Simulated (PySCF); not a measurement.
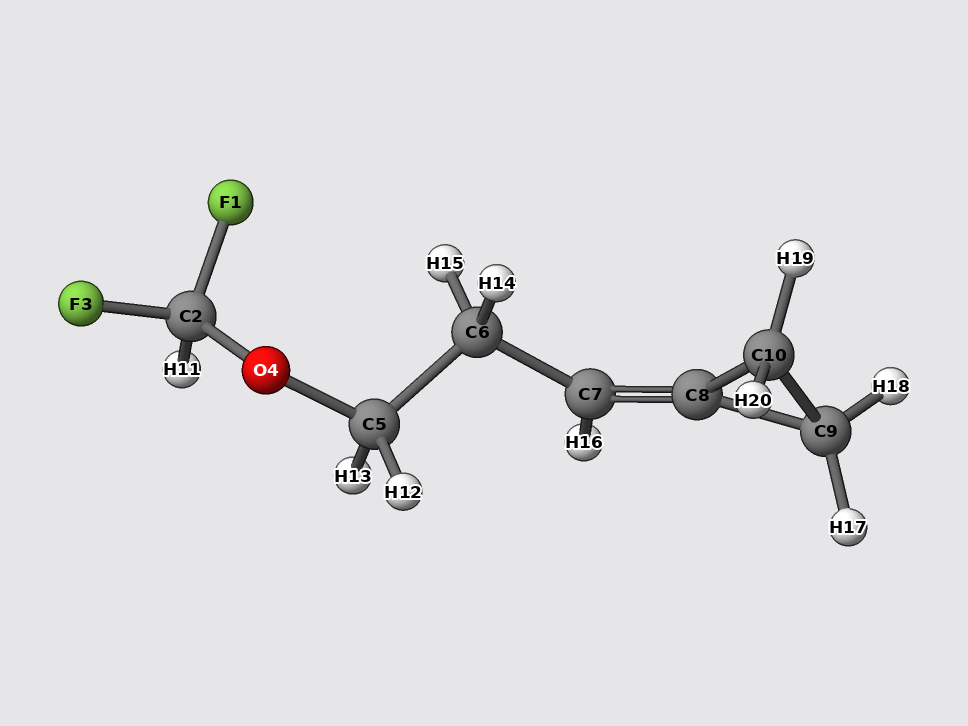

The questions are on isotropic NMR shieldings of the C atoms. The computed structure is the end point of a PBE0-D3(BJ)/def2-SVP optimisation. No frequency run is at hand to confirm it as a minimum. Properties computed with GIAO PBE0/pcSseg-1 NMR shielding, non-relativistic, IEF-PCM chloroform (PySCF 2.14.0).

Which C atom is the most shielded (lowest chemical shift)?

Answer. C10 (181.2 ppm).

Which C atom is the least shielded (highest chemical shift)?

Answer. C8 (49.3 ppm).

How wide is the range of C shifts?

Answer. 131.9 ppm.

Give the isotropic NMR shieldings of the C atoms atom by atom.

```tsv
atom	σ (ppm)
C2	59.5
C5	114.7
C6	147.4
C7	63.5
C8	49.3
C9	179.9
C10	181.2
```

Run time: the PBE0/pcSseg-1 NMR shielding run behind this (20 atoms in its input) took 1.9 min of wall time on one thread (processor not recorded).
